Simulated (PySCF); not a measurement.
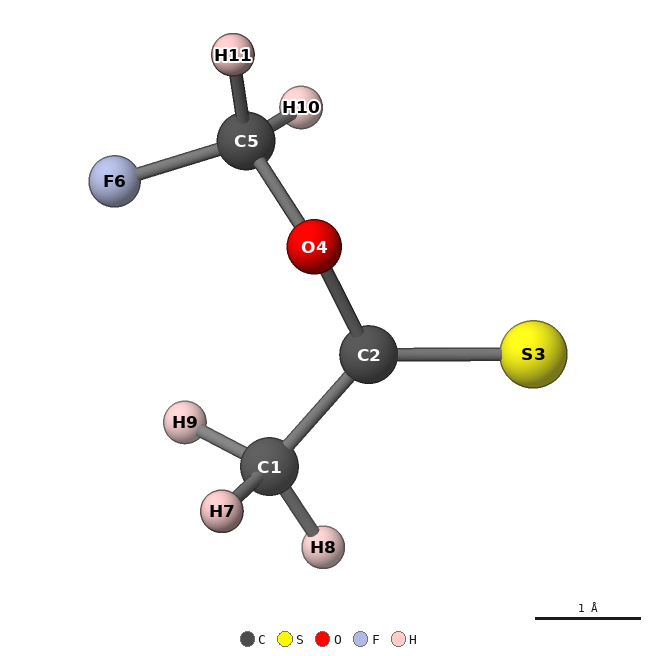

Numbered structure. Geometry: an image of a reaction path computed with GFN2-xTB, not a minimum.

Give the bond lengths.

```csv
bond,length (Å),order
C1–C2,1.483,single
C1–H7,1.091,single
C1–H8,1.085,single
C1–H9,1.091,single
C2–S3,1.616,double
C2–O4,1.379,single
O4–C5,1.372,single
C5–F6,1.374,single
C5–H10,1.101,single
C5–H11,1.095,single
```

Timing: the PBE0/pcSseg-1 NMR shielding run behind this (11 atoms in its input) took 9 s on one thread of Intel Xeon Platinum 8488C, with a peak memory of 0.66 GiB. The host was shared, so the time is rough.
